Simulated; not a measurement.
# One crystal, many levels of theory: AsP (honeycomb bilayer), part 2 of 2

What gap does each level of theory give for AsP (honeycomb bilayer), and in what time?

Density functionals, hybrids and G0W0, plane waves, PAW. Known limits of the many-body steps: finite bands, screening cutoff and k mesh; no spin-orbit coupling in G0W0.

So far. Step 4 (HSE06 on the 6×6×1 mesh): Over mesh and listed points the gap is 1.113 eV, from k = (0.067, 0.067, 0.000) to k = (0.350, 0.000, 0.000). The least direct gap found is 2.102 eV, at k = (0.250, 0.000, 0.000). On the 6×6×1 mesh alone the same run gives 1.222 eV, so that mesh misses an edge of HSE06: 1.222 − 1.113 = +0.109 eV. HSE06 against PBE: 1.113 − 0.546 = +0.567 eV, with the same mesh, files and cutoff, and both edges at the same k points. The program's warnings for this run: metallic iterate.

In doubt: masses and optical values from hybrid runs of this build are listed as unsure (step 6), which bears on the screening that GW takes from such a start.

## 6. G0W0@HSE06, 6×6×1 mesh, 240 empty bands, screening to 45 eV, PAW set soft_1 files

This step: G0W0 on HSE06, plane waves, PAW; PAW set soft_1.

input.yaml

```yaml
crystal:
  lattice:
    - [3.4395743765, 0.0, 0.0]
    - [-1.7197871883, 2.9787587883, 0.0]
    - [0.0, 0.0, 34.2]
  atoms:
    - { symbol: P, position: [0.3333333333, 0.6666666667, 0.4578477812] }
    - { symbol: As, position: [0.6666666667, 0.3333333333, 0.4192466198] }
    - { symbol: P, position: [0.0, 0.0, 0.5807533802] }
    - { symbol: As, position: [0.6666666667, 0.3333333333, 0.5422745579] }
  periodic: [true, true, false]
kpoints:
  mp_grid: { grid: [6, 6, 1] }
hamiltonian:
  xc: hse06
  pseudopotentials: { kind: paw, paw: { folder: soft_1 } }
scf:
  occupations: { method: fixed }
gw:
  n_empty_bands: 240
  ecut_chi: 45
  qp_bands: [v2, c2]
  qp_kpoints: band_edges
  screening: { model: contour_deformation }
```

On the command line:

```
dft run input.yaml --threads 4 --pin off --max-ram 17510MiB --backend cpu --events-out ev --progress --plain --runs-dir out
```

Numbers of over 12 decimals in the logs are rounded to 6 here.

Output:

```text
[...]
Crystal: 4 atoms, lattice volume = 350.402 Å³
Basis set: ecut = 420 eV, 6823 PW (Γ)
Bands: 24, of which v1, the nominal top of the filled ones, is band 20 counted from 1 (19 counted from 0)
Symmetry: 6 space group operations
[...]
k-points: 7 of 36 (time reversal used)
[...]
1    21     -3.0925    -8.7659    -3.3579   -12.6537  0.7738    -2.5596    -2.5627  root
     1    22     -2.5216    -8.6952    -3.3810   -12.6035  0.7760    -1.9890    -1.9943  root
[...]
6    19     -8.1193   -15.8730     2.2191   -13.7472  0.7250    -8.0266    -8.0260  root
     6    20     -7.8325   -16.1606     1.9269   -14.3438  0.7510    -7.7228    -7.7225  root
     6    21     -3.8848    -7.2566    -3.1159   -10.7448  0.7806    -3.5104    -3.5125  root
     6    22     -3.1993    -7.4633    -3.1953   -11.0589  0.7791    -2.7967    -2.7989  root
[key lines of the parts left out:]
Free energy (F): -11226.426324 eV
Fermi energy:    -5.372780 eV
```

Run time: 5.4 min. Hardware: 4 threads of Arm Neoverse V1, shared host; peak memory 4.5 GiB; 20 min of CPU time.

This step gave:

```
bands summed                                    : 260
plane waves in the screening matrix             : 211
G0W0 gap over the corrected points              : 1.654 eV
k of the valence top                            : 0, 0.1667, 0
k of the conduction bottom                      : 0, 0.3333, 0
starting gap on the mesh                        : 1.222 eV
Z at the valence top                            : 0.7722
Z at the conduction bottom                      : 0.7856
least direct G0W0 gap over the corrected points : 2.776 eV
```

Over 5 of 7 irreducible mesh points the G0W0 gap is 1.654 eV, from k = (0.000, 0.167, 0.000) to k = (0.000, 0.333, 0.000). The HSE06 gap of this run on the mesh is 1.222 eV. Other states bound it: the two that bound the G0W0 gap lie 1.238 eV apart in HSE06, so state for state the correction is 1.654 − 1.238 = +0.416 eV, while gap against gap it is 1.654 − 1.222 = +0.432 eV. G0W0@HSE06 against G0W0@PBE with 536 bands: 1.654 − 1.420 = +0.234 eV. The runs also differ in empty bands (516 and 240) and screening cutoff (eV) (75.0 and 45), so how much of this comes from the start alone is not known. The program's warnings for this run: metallic iterate.

## 7. The ladder

Each gap is the least one over the points named; times are wall times on shared hosts, not benchmarks. A G0W0 time includes the run's own self-consistent start. Runs with listed points see these and the mesh alone, so an edge that moves elsewhere is missed. Rows marked * are further runs, not shown as steps, whose inputs differ from the G0W0 step on the same start in the columns given; solver thresholds can differ too.

```tsv
level	mesh	files, cutoff	bands summed, screening	points	gap (eV)	valence top	conduction bottom	least direct gap (eV)	time
PBE	6×6×1	soft_1 PAW, 420 eV	-	mesh and path	0.546	(0.067, 0.067, 0.000)	(0.350, 0.000, 0.000)	1.459	4.8 s
PBE+SOC	6×6×1	soft_1 PAW, 420 eV	-	mesh and listed points	0.517	(0.067, 0.067, 0.000)	(0.350, 0.000, 0.000)	1.420	18 s
HSE06	6×6×1	soft_1 PAW, 420 eV	-	mesh and listed points	1.113	(0.067, 0.067, 0.000)	(0.350, 0.000, 0.000)	2.102	1.8 min
G0W0@PBE*	6×6×1	soft_1 PAW, 420 eV	228, 41 eV	6 of 7 irreducible mesh points	1.308	(0.000, 0.167, 0.000)	(0.000, 0.333, 0.000)	2.397	70 s
G0W0@PBE	6×6×1	soft_1 PAW, 420 eV	536, 75 eV	6 of 7 irreducible mesh points	1.420	(0.000, 0.167, 0.000)	(0.000, 0.333, 0.000)	2.485	6.6 min
G0W0@HSE06	6×6×1	soft_1 PAW, 420 eV	260, 45 eV	5 of 7 irreducible mesh points	1.654	(0.000, 0.167, 0.000)	(0.000, 0.333, 0.000)	2.776	5.4 min
```

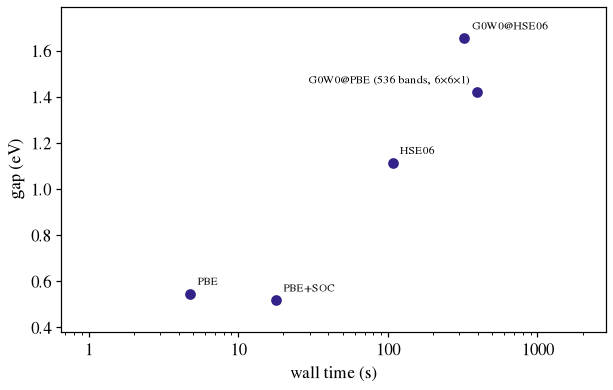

Gap against wall time for the runs shown as steps.

## 8. What came out

```yaml
pbe_over_mesh_and_path: 0.546 eV
pbe_soc_over_mesh_and_listed_points: 0.517 eV
hse06_over_mesh_and_listed_points: 1.113 eV
g0w0_pbe_536_bands_6x6x1_over_6_of_7_irreducible_mesh_points: 1.420 eV
g0w0_hse06_over_5_of_7_irreducible_mesh_points: 1.654 eV
known_limits: finite bands, screening cutoff and k mesh; no spin-orbit coupling in G0W0
```

What this shows: The rows run from 0.517 eV (PBE+SOC) to 1.654 eV (G0W0@HSE06). They differ in bands and screening cutoff of G0W0 and the points over which the gap was sought as well as in level, so only pairs that share these are like for like. PBE+SOC against PBE: 0.517 − 0.546 = −0.029 eV, with the same mesh, set of files (read in its fully relativistic form for the spin-orbit run) and cutoff, and both edges at the same k points. The spin-orbit run sees mesh and listed points alone, so its gap is an upper bound: the coupling can move an edge off these points, the more so as this crystal has no centre of inversion, and the change over the zone, its sign included where it is small, is not known. HSE06 against PBE: 1.113 − 0.546 = +0.567 eV, with the same mesh, files and cutoff, and both edges at the same k points. G0W0@PBE (536 bands, 6×6×1) moves the gap of its own start on the mesh by 1.420 − 0.654 = +0.766 eV, between the same two levels. Over mesh and path, PBE puts the valence top at k = (0.067, 0.067, 0.000) and conduction bottom at k = (0.350, 0.000, 0.000), where no G0W0 correction was computed. The G0W0 gap over the whole zone is therefore not known from this run; at its settings it can only be equal to or under the 1.420 eV found, and no correction is carried over from another point. For the start itself the gap is 0.546 eV over mesh and path and 0.654 eV on the mesh of the G0W0 run. G0W0@HSE06 moves the gap of its own start on the mesh by 1.654 − 1.222 = +0.432 eV, with other states at the edges (they lie 1.238 eV apart at the start). Over mesh and listed points, HSE06 puts the valence top at k = (0.067, 0.067, 0.000) and conduction bottom at k = (0.350, 0.000, 0.000), where no G0W0 correction was computed. The G0W0 gap over the whole zone is therefore not known from this run; at its settings it can only be equal to or under the 1.654 eV found, and no correction is carried over from another point. For the start itself the gap is 1.113 eV over mesh and listed points and 1.222 eV on the mesh of the G0W0 run. What spin-orbit coupling does to the G0W0 levels was not computed, so no sum with the G0W0 gap is formed. For G0W0@PBE: from 228 bands and 41 eV to 536 bands and 75 eV the gap moves by 1.420 − 1.308 = +0.112 eV; bands and screening cutoff rise together, so their parts are not told apart. Two runs can't test a law of convergence, so the limit is not known. The other G0W0 rows are shown at one basis each (260 bands), so their distance from the limit is not known here. For G0W0@HSE06: the program's warnings for this run: metallic iterate. The G0W0 runs are scalar-relativistic. No pair of G0W0 runs that differ in the mesh alone is shown (6×6×1 is a supercell whose nearest images lie 21 Å apart), so the error from the mesh is not known here. G0W0 is shown with one set of atomic data (soft_1 PAW), so the error from the files is not known here.

[Paths, hosts, dates, memory and timing lines, banners, echoed tables and standing remarks are left out of the program output.]

[Logs are printed without paths, hosts, clocks, repeated set-up lines and the standing remarks that a program may print on its own settings, such as how far it seeks lower states.]

[Runs of the session that timed out or met a known fault of the program may be left out.]

[Cells called generated may have been cut or substituted from an entry of the Crystallography Open Database or the Materials Project.]

[Hosts, paths, dates, database ids (printed as entryN), source tags and the programs' standing remarks are cut or masked in the printed files.]
